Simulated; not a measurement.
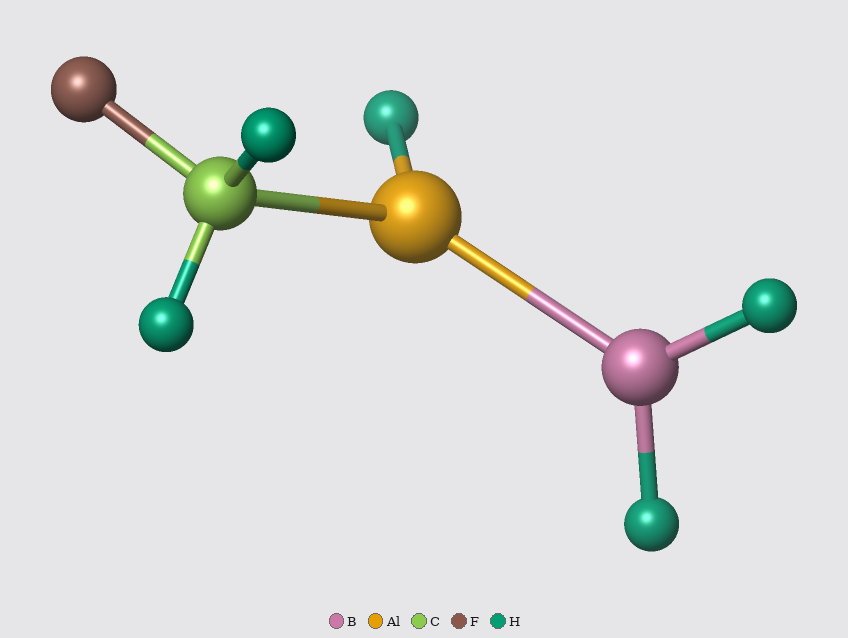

The computed structure is the end point of a PBE-D4/def2-SVP optimisation. No frequency run is at hand to confirm it as a minimum. Level of theory: RKS PBE-D4/def2-SVP.

Give the dispersion correction at this level.

Answer. −12.1 kJ/mol.

Estimate the dipole moment.

Answer. 1.69 D.

A run of the calculation behind this (9 atoms in its input) took 16 s of wall time on 2 threads of Arm Neoverse V2. The host was shared with other jobs. The program was a development build.
